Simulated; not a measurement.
Single-point calculation of PtTe2

System: PtTe2 (slab, 3 atoms in the cell).
Method: DFT, HSE06, plane waves, PAW (unnamed code).

The run did not end well. The geometry comes from this level: r2SCAN (a point of a series of strains). It belongs to a series of runs on one base structure; here: uniaxial_y strain -1.0%.

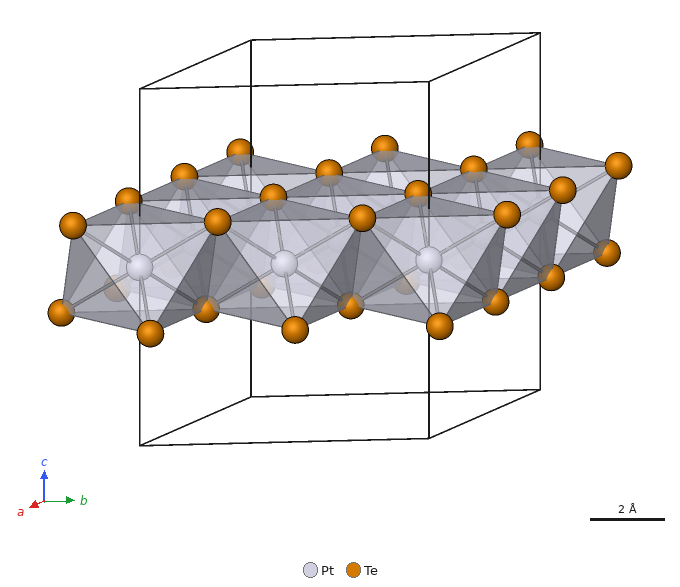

*The structure as given in the input (polyhedral view of the 2 × 2 repeat of the cell, with the vacuum cut short, seen slightly off an axis; polyhedra are completed across the faces of the cell). An atom can appear more than once, as a periodic image.*

The input
```yaml
crystal:
  lattice:
    - [3.9833959766, 0.0, 0.0]
    - [-1.9916979883, 3.4152248879, 0.0]
    - [0.0, 0.0, 30.5265875296]
  atoms:
    - { symbol: Pt, position: [0.0, 0.0, 0.2948249617] }
    - { symbol: Te, position: [0.3343940567, 0.6687881135, 0.3409136508] }
    - { symbol: Te, position: [0.6656059433, 0.3312118865, 0.2487362726] }
  periodic: [true, true, false]
kpoints:
  mp_grid: { grid: [6, 6, 1] }
  band_path:
    path:
      - [0.0, 0.0, 0.0]
      - [0.5, 0.0, 0.0]
      - [0.3333333333, 0.3333333333, 0.0]
      - [0.2, 0.0, 0.0]
      - [0.239583, 0.242188, 0.0]
    npoints: 1
hamiltonian:
  xc: hse06
scf:
  occupations: { method: fixed }
  n_extra_bands: 4
output:
  forces: true
  stress: true
  eigenvalues: true
  write_density: true
  write_potential: true
  elf: true
  volumetric_format: npy
```

Launch command:
```bash
dft run input.yaml --threads 4 --pin off --max-ram 5529MiB --backend cpu --events-out ev --progress --plain --runs-dir out
```

What the program printed
```
Warning: output.stress: scf.convergence.dr2_threshold = 1e-7 eV (the SCF's general default) is looser than the 3e-10 eV advised for a printed stress (1e-10 eV for each atom of the cell: 3). What an SCF threshold leaves in a stress goes as its square root, and in the free energy as the threshold itself, and one threshold admits the most on a small cell: of the crystals measured, under no hybrid functional and no lock of the moments, on runs that ended without the residual-converged pass, on stresses that held no estimate of that error, the worst erred by over 100 MPa in a component at 1e-7 eV an atom and by under 5 at 1e-10. Set scf.convergence.dr2_threshold to 3e-10 eV or tighter. The threshold is an SCF's pass mark: one that does not reach it within its budget of iterations ends unconverged, or closes short of it on a stop that the run arms, and scf.convergence.dr2_threshold's page says what that costs each kind of run
Warning: output.stress: scf.exx.energy_threshold = 1e-6 eV is looser than the 3e-8 eV advised for a stress under a hybrid functional (1e-8 eV for each atom of the cell: 3). Every SCF of the exchange loop can meet its threshold on dr2 while the loop round them stops early: no threshold on dr2 bounds what that leaves in the stress. Set scf.exx.energy_threshold to 3e-8 eV or tighter. The threshold is the loop's pass mark: a loop that does not reach it within its budget of cycles ends unconverged, and scf.exx.energy_threshold's page has the law
scf.n_extra_bands = 4 over 25 filled bands (N_el = 50.0): the run solves 29 bands
Engine: dft, aarch64-unknown-linux-gnu
Pseudopotentials: kind: paw
Pseudopotential: Pt, paw, valence charge 18, recommended cutoff 420 eV (normal), Pt.paw
Pseudopotential: Te, paw, valence charge 16, recommended cutoff 420 eV (normal), Te.paw
Functional definition: HSE06
  parameter a = 0.25
  parameter omega = 0.11/bohr
  exchange = pbe_x - a*pbe_x_sr(omega) + a*exact_x_sr(omega)
  correlation = pbe_c
davidson cushion auto → on  (no smearing: the cushion is to keep the highest requested band from converging to the state above it; pin scf.eigensolver.cushion to override)
Crystal: 3 atoms, lattice volume = 415.290 Å³
Basis set: ecut = 420 eV, 8207 PW (Γ), exchange–correlation on 54×54×432 points (8 copies of the dense FFT grid, shifted against one another)
Bands: 29, of which v1, the nominal top of the filled ones, is band 25 counted from 1 (24 counted from 0)
Symmetry: 4 space group operations
Space group: C2/m (ITA 12), of the structure as read, at distance tolerance 7.5e-5 Å
k-points: 13 of 36
Non-local potential: Pt, projectors of the file, l = 0: 3, l = 1: 2, l = 2: 2, l = 3: 1
Non-local potential: Te, projectors of the file, l = 0: 2, l = 1: 2, l = 2: 2, l = 3: 2
PAW form: soft (Blöchl's): semilocal exchange-correlation on the pseudo side does not see the compensation charge
PAW frozen core: Pt, regenerated for the run's functional, and the local potential with it (the file was generated under x = pbe(κ = 0.804, μ = 0.2195149727645171), c = pbe(β = 0.06672455060314922))
PAW frozen core: Te, regenerated for the run's functional, and the local potential with it (the file was generated under x = pbe(κ = 0.804, μ = 0.2195149727645171), c = pbe(β = 0.06672455060314922))
PAW one-centre angular grid: Pt, 590 points (default); XC on 64 Gauss nodes
PAW one-centre angular grid: Te, 590 points (default); XC on 64 Gauss nodes
Initial density: superposition of atomic densities (neutral atoms: chi_scale 0, normalization atom), corrected by the library's trained network
Initial wavefunctions: pseudopotential atomic-orbital guess
Functional: x = pbe(κ = 0.804, μ = 0.2195149727645171), c = pbe(β = 0.06672455060314922), warm-up for x = pbe(κ = 0.804, μ = 0.2195149727645171) + 0.25 (exact − pbe) at short range (hse, ω = 0.20786987370883472 Å⁻¹), c = pbe(β = 0.06672455060314922); HSE06 as pw.x's `hse` composes it (authors' and Libxc's form: `xc: wpbeh`)
SCF iter   1: F=—  HF=-26483.999713 eV  |F-HF|=—  |Δ(HF+E_count)|=         —  Δρ=2.96e-3  dr2=4.79e-2  ethr=1.77e-3  ⟨swp⟩=13.9  Hψ=1757  notcnv=0
preconditioner: auto → none  [insulator: Δε(μ)=0.947 eV  Ē_g=7.833 eV  n_scr=48 (ndim 8)  ℏωp=8.5 eV  f_vac=0.775]
SCF iter   2: F=—  HF=-26484.013456 eV  |F-HF|=—  |Δ(HF+E_count)|=   1.37e-2  Δρ=3.47e-3  dr2=1.16e-1  ethr=9.59e-5  ⟨swp⟩=4.9  Hψ=1166  notcnv=0  defer=6
iter 3 solved again at ethr=2.89e-6 eV; its pass at ethr=9.59e-5 eV (dr2=1.44e-3 eV) is discarded
SCF iter   3: F=—  HF=-26483.993991 eV  |F-HF|=—  |Δ(HF+E_count)|=   1.95e-2  Δρ=5.06e-4  dr2=1.53e-3  ethr=2.89e-6  ⟨swp⟩=4.3  Hψ=1936  notcnv=0  defer=9
SCF iter   4: F=-26483.994139 eV  HF=-26483.994015 eV  |F-HF|=1.25e-4  |Δ(HF+E_count)|=   2.39e-5  Δρ=2.05e-4  dr2=8.13e-5  ethr=2.89e-6  ⟨swp⟩=4.3  Hψ=947  notcnv=0  defer=11
SCF 1 stopped early in 4 iterations: F = -26483.994139 eV  dr2 = 8.13e-5
  greatest PAW one-centre occupation: 1.000 electrons in one spin orbital (limit 2), on the Pt atom at site 0 (counted from 0), in its partial waves of l = 0
Initial density: handed on by an earlier stage of this run
Initial wavefunctions: those handed on with the density
Functional: x = pbe(κ = 0.804, μ = 0.2195149727645171) + 0.25 (exact − pbe) at short range (hse, ω = 0.20786987370883472 Å⁻¹), c = pbe(β = 0.06672455060314922); HSE06 as pw.x's `hse` composes it (authors' and Libxc's form: `xc: wpbeh`)
Exchange kernel: α = 0.2500, screened, ω = 0.2079 Å⁻¹, Wigner–Seitz truncation, v(0) = 1046.7569 eV·Å³, q-mesh 6×6×1, nearest image of the exchange supercell L = 23.72 Å, pair-density grid 24×24×216, without the augmentation charges, whose exchange is taken in its separable form by FFT convolution over the k-point mesh (the finest that the files' search goes to), smooth part of the exact exchange by density-matrix convolution
Frozen-core exchange: fock
SCF iter   1: F=—  HF=-26495.238251 eV  |F-HF|=—  |Δ(HF+E_count)|=         —  Δρ=2.64e-3  dr2=3.30e-2  ethr=1.63e-6  ⟨swp⟩=13.2  Hψ=2005  notcnv=0
preconditioner: auto → none  [insulator: Δε(μ)=1.236 eV  Ē_g=9.054 eV  n_scr=48 (ndim 8)  ℏωp=8.5 eV  f_vac=0.775]
SCF iter   2: F=—  HF=-26495.231037 eV  |F-HF|=—  |Δ(HF+E_count)|=   7.21e-3  Δρ=1.11e-3  dr2=2.47e-3  ethr=1.63e-6  ⟨swp⟩=4.7  Hψ=1403  notcnv=0
SCF iter   3: F=—  HF=-26495.241549 eV  |F-HF|=—  |Δ(HF+E_count)|=   1.05e-2  Δρ=5.18e-4  dr2=4.70e-4  ethr=1.63e-6  ⟨swp⟩=5.6  Hψ=1313  notcnv=0  defer=8
SCF iter   4: F=—  HF=-26495.241457 eV  |F-HF|=—  |Δ(HF+E_count)|=   9.15e-5  Δρ=1.05e-4  dr2=1.13e-4  ethr=8.72e-7  ⟨swp⟩=3.8  Hψ=909  notcnv=0
SCF iter   5: F=—  HF=-26495.241789 eV  |F-HF|=—  |Δ(HF+E_count)|=   3.32e-4  Δρ=1.02e-4  dr2=4.13e-5  ethr=1.18e-7  ⟨swp⟩=5.0  Hψ=1260  notcnv=0  defer=15
SCF iter   6: F=-26495.241780 eV  HF=-26495.241781 eV  |F-HF|=9.01e-7  |Δ(HF+E_count)|=   7.77e-6  Δρ=1.05e-5  dr2=2.66e-6  ethr=7.49e-8  ⟨swp⟩=3.9  Hψ=953  notcnv=0  defer=13
SCF 2 stopped early in 6 iterations: F = -26495.241780 eV  dr2 = 2.66e-6
  Residual-converged pass: ⟨swp⟩=6.1  Hψ=1578  notcnv=0  max |occ|·‖R‖ = 6.3e-6 eV (tolerance 6.7e-6 eV)  dr2=2.93e-6  dr2_onsite=6.46e-8  max |Δocc| = 0.0e0
hybrid outer 1: dexx = +1.314e-2 eV, tail = 1.31e-4 eV
Exchange kernel: α = 0.2500, screened, ω = 0.2079 Å⁻¹, Wigner–Seitz truncation, v(0) = 1046.7569 eV·Å³, q-mesh 6×6×1, nearest image of the exchange supercell L = 23.72 Å, pair-density grid 24×24×216, without the augmentation charges, whose exchange is taken in its separable form by FFT convolution over the k-point mesh (the finest that the files' search goes to), smooth part of the exact exchange by density-matrix convolution
Frozen-core exchange: fock
SCF iter   1: F=—  HF=-26495.241967 eV  |F-HF|=—  |Δ(HF+E_count)|=         —  Δρ=3.93e-5  dr2=2.29e-6  ethr=1.31e-6  ⟨swp⟩=3.7  Hψ=871  notcnv=0
preconditioner: auto → none  [insulator: Δε(μ)=1.309 eV  Ē_g=9.047 eV  n_scr=48 (ndim 8)  ℏωp=8.5 eV  f_vac=0.775]
SCF iter   2: F=—  HF=-26495.241969 eV  |F-HF|=—  |Δ(HF+E_count)|=   1.95e-6  Δρ=1.71e-5  dr2=6.50e-7  ethr=4.01e-9  ⟨swp⟩=4.9  Hψ=1362  notcnv=0  defer=13
SCF iter   3: F=—  HF=-26495.241969 eV  |F-HF|=—  |Δ(HF+E_count)|=   1.82e-7  Δρ=7.05e-6  dr2=7.82e-8  ethr=1.06e-9  ⟨swp⟩=3.8  Hψ=925  notcnv=0  defer=11
SCF iter   4: F=—  HF=-26495.241969 eV  |F-HF|=—  |Δ(HF+E_count)|=   1.80e-7  Δρ=1.89e-6  dr2=1.09e-8  ethr=1.29e-10  ⟨swp⟩=5.5  Hψ=1310  notcnv=0  defer=16
SCF iter   5: F=—  HF=-26495.241969 eV  |F-HF|=—  |Δ(HF+E_count)|=   2.63e-9  Δρ=4.30e-7  dr2=1.29e-9  ethr=2.00e-11  ⟨swp⟩=4.1  Hψ=1095  notcnv=0  defer=14
SCF iter   6: F=-26495.241969 eV  HF=-26495.241969 eV  |F-HF|=4.11e-10  |Δ(HF+E_count)|=   5.42e-9  Δρ=3.15e-7  dr2=5.61e-10  ethr=2.57e-12 (applied; sched 1.71e-12)  ⟨swp⟩=5.8  Hψ=1327  notcnv=0  defer=14
SCF 3 converged in 6 iterations: F = -26495.241969 eV  dr2 = 5.61e-10
  Residual-converged pass: ⟨swp⟩=3.3  Hψ=906  notcnv=0  max |occ|·‖R‖ = 5.2e-7 eV (tolerance 5.4e-7 eV)  dr2=5.63e-10  dr2_onsite=2.38e-11  max |Δocc| = 0.0e0
```

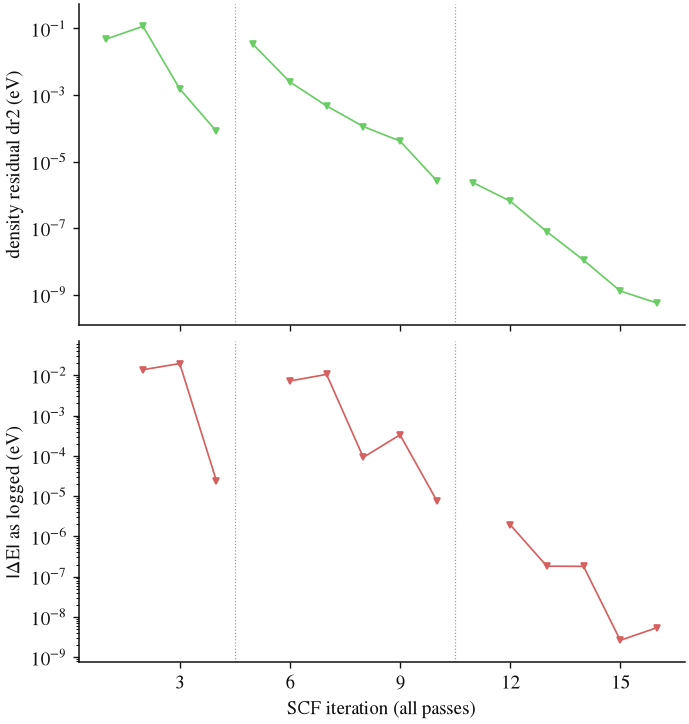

*Convergence of the self-consistent field: density residual dr2 and size of the energy change against the SCF iteration. The run starts with a semilocal functional; after that each stretch between dotted lines is one SCF of the hybrid functional between two exact rebuilds of the exchange operator by the outer loop. Early passes are stopped at a loose threshold.*

The passes take 4, 6 and 6 iterations.

```
hybrid outer 2: dexx = +2.495e-6 eV, tail = 4.10e-8 eV, Δε = 1.62e-3 eV (about 4.70e-5 eV left of the loop's levels), ΔF = 1.03e-3 eV/Å (tail 4.03e-4)
NSCF: frozen V_eff on 5 k-points
```

Outcome

- outcome: stopped at the time limit
- hardware: 4 threads of Arm Neoverse V1, 24 GiB of memory available, shared host
- wall time: 7.7 min (CPU time 29 min)
- peak memory: 4.4 GiB

What went wrong

The run was cut off by its time limit, so the output is incomplete. Warnings of the run: the exchange loop's threshold is looser than advised for the stress; the SCF threshold is looser than advised for the printed stress.
